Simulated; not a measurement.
```xyz
7
charge 0, multiplicity 1
F    -2.4763   -0.4002    1.2022
C    -1.6334   -0.4845    0.1661
B    -0.2882   -0.0568    0.1108
Al    1.6751    0.4939   -0.1788
H    -2.0894   -0.9452   -0.7125
H     2.4758    1.1781    1.0045
H     2.3363    0.2146   -1.5923
```

Work out the structure from the coordinates.

The molecule is CH3AlBF. The point group is Cs. All atoms lie on one plane. Coordination: 1 C trigonal planar; 1 B linear; 1 Al trigonal planar.

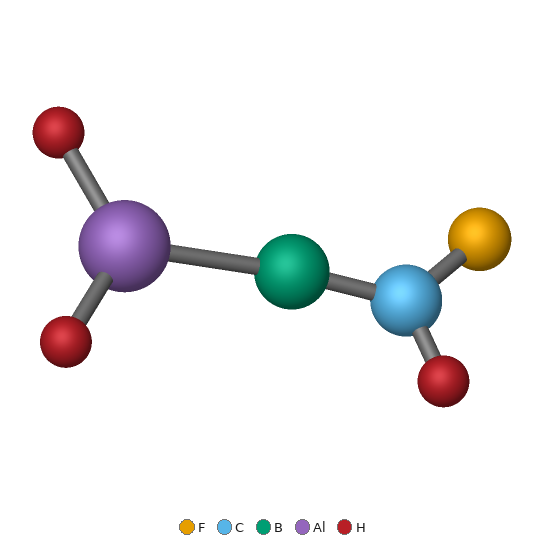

Simulated data, not a measurement (program: the program).

Time and hardware: the wB97M-V/def2-TZVPP run behind this (7 atoms in its input) took 6.5 s on 2 threads of Arm Neoverse V2. The host was shared, and the program was a development build.
